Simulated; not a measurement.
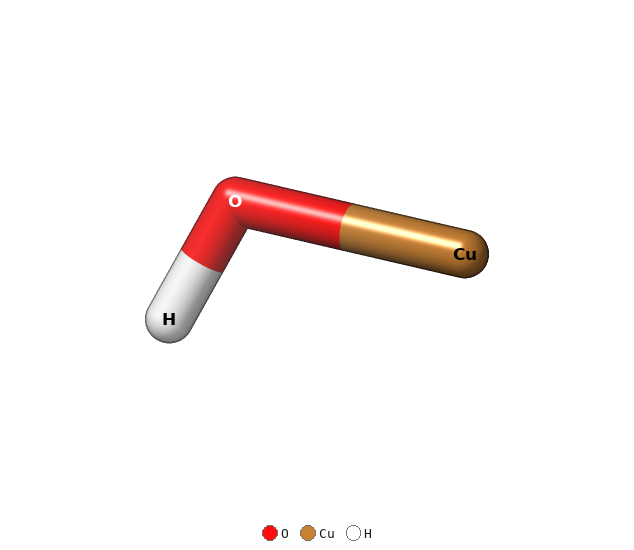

Starting geometry of the run.

Input:

```yaml
crystal:
  periodic: [false, false, false]
  atoms:
    - {symbol: O, position_ang: [-0.333325, -0.433738, -0.237595]}
    - {symbol: Cu, position_ang: [1.159754, 0.002927, 0.637752]}
    - {symbol: H, position_ang: [-0.837329, 0.366011, -0.413356]}
basis:
  gaussian: {orbitals: def2-SVP}
hamiltonian: {xc: {name: revPBE}, dispersion: d3bj}
md: {timestep: 1 fs, n_steps: 30, ensemble: nve, temperature: 1000, initial_velocities: maxwell_boltzmann, seed: 196}
```

Command:

```sh
dft run in.yaml --threads 2 --pin off --events-out ev --progress --plain --max-ram 32768MiB --backend cpu
```

What the program printed (its end):

```
mean field -46691.62075912 eV, -1715.8854141803 hartree, gradient 2.8e-5 eV, S^2 0.000000; 4 other end points of the search recorded, 0 dependent functions left out
the calculation of the forces begins
reference -46691.62081928 eV, -1715.8854163914 hartree; 19, 19 occupied and 31, 31 virtual orbitals, 585 factors
md step    30: t =    30.00 fs  T =    92.0 K  F+E_penalty+E_count = -46691.68457846 eV  E_kin = 0.011895 eV  conserved = -46691.67268348 eV  (105 SCF iters, 3 dispersion substeps)
Total energy: -46691.68463862 eV, -1715.8877617088 hartree
Atom 0 at    -0.329720    -0.439728    -0.236372 Å, force    -1.653531     2.313543    -0.615853 eV/Å
Atom 1 at     1.159454     0.003011     0.637598 Å, force    -0.009793     0.109163     0.008419 eV/Å
Atom 2 at    -0.875642     0.455773    -0.423056 Å, force     1.663324    -2.422706     0.607434 eV/Å
Dipole moment:     0.471071     0.369899     0.305516 e Å
```

The run converged.
